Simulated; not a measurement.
# Ti₂CO₂ MXene monolayer: electron bands in an electric field

Ti₂CO₂ MXene monolayer, with a = 3.010 Å in the plane. Computed with PBE (a plane-wave cutoff of 420 eV and 18 × 18 × 1 k-points). The field stands at right angles to the layer. Each panel has its zero at its own valence-band top.

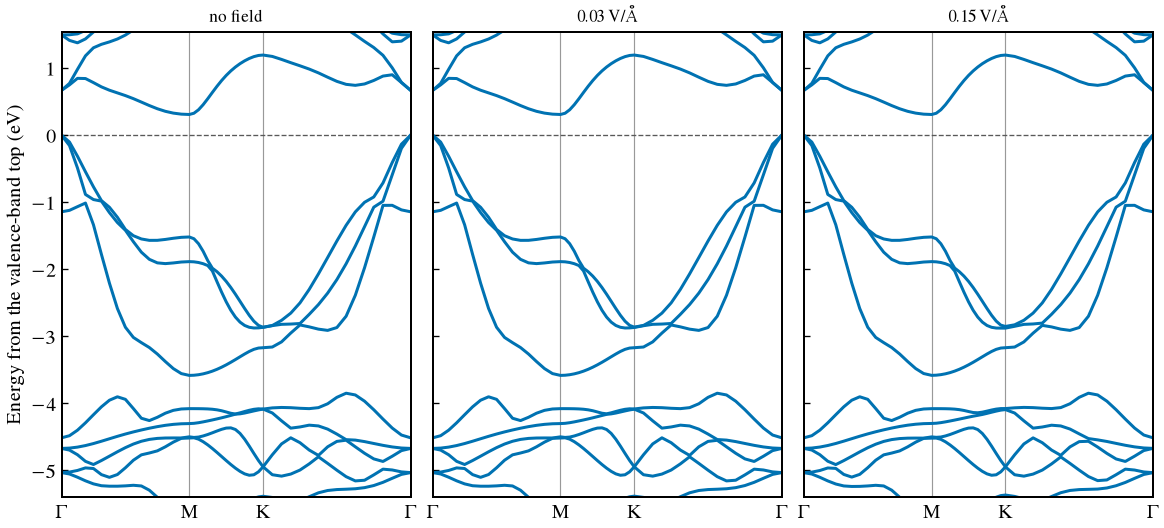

| field | gap on the path (eV) | smallest vertical gap (eV) | valence top | conduction bottom |
| --- | --- | --- | --- | --- |
| no field | 0.31 | 0.67 | Γ | M |
| 0.03 V/Å | 0.31 | 0.67 | Γ | M |
| 0.15 V/Å | 0.31 | 0.67 | Γ | M |

The gap on this path changes by less than 0.01 eV. PBE as a rule gives too small a gap, so the measured one is probably larger.

Wall times of the underlying runs (PBE-D3(BJ), Ti2CO2, 5 atoms, k-mesh 18×18×1, cutoff 420 eV), on shared hosts:

| run | hardware | runs | wall time |
| --- | --- | --- | --- |
| SCF, bands and DOS | 2 threads of Arm Neoverse N1 | 1 | 70 s |
| SCF and bands | 4 threads of Intel Xeon Platinum 8488C (Sapphire Rapids) | 2 | 5.9 to 6 s each |
